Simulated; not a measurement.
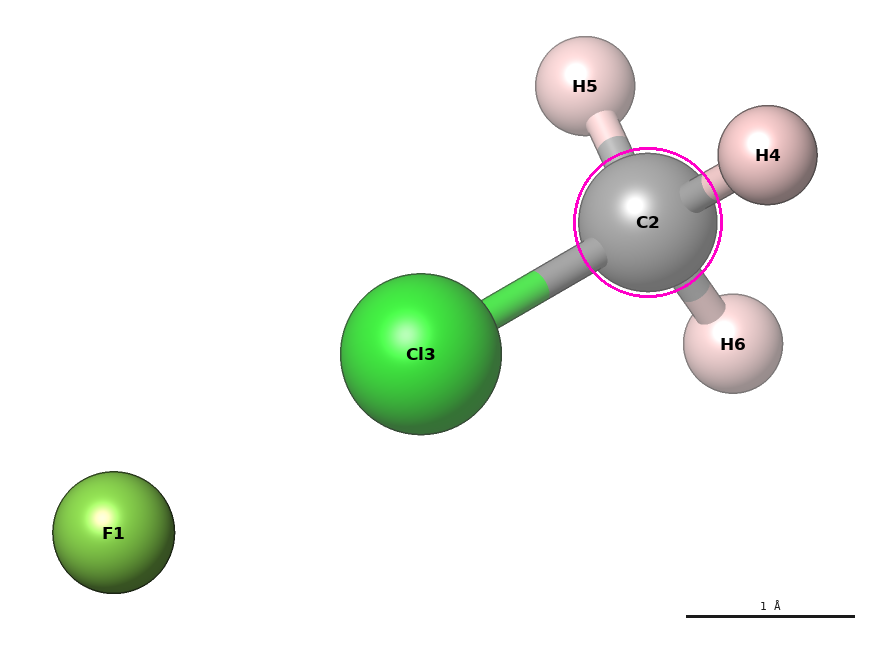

Orthographic view. Depth is shown by fading: the farther an atom, the more it takes the colour of the background. State: charge −1, singlet. Computed geometry: PBE0-D4/def2-TZVPD optimisation.

Which atoms are bonded to the circled atom?

The circled atom is C2; it is bonded to Cl3, H4, H5, H6.

Of C2 and H4, which is nearer the viewer?

H4; the bond to C2 points away from the viewer, so it looks shorter than its 1.09 Å.

Which atom is nearest the viewer?

F1, 1.6 Å in front of the mean position.

Time and hardware: the PBE0-D4/def2-TZVPD relaxation behind this (6 atoms in its input) needed 13 s (wall time) on 2 threads of Arm Neoverse V1. The host was shared with other jobs. The program was a development build.
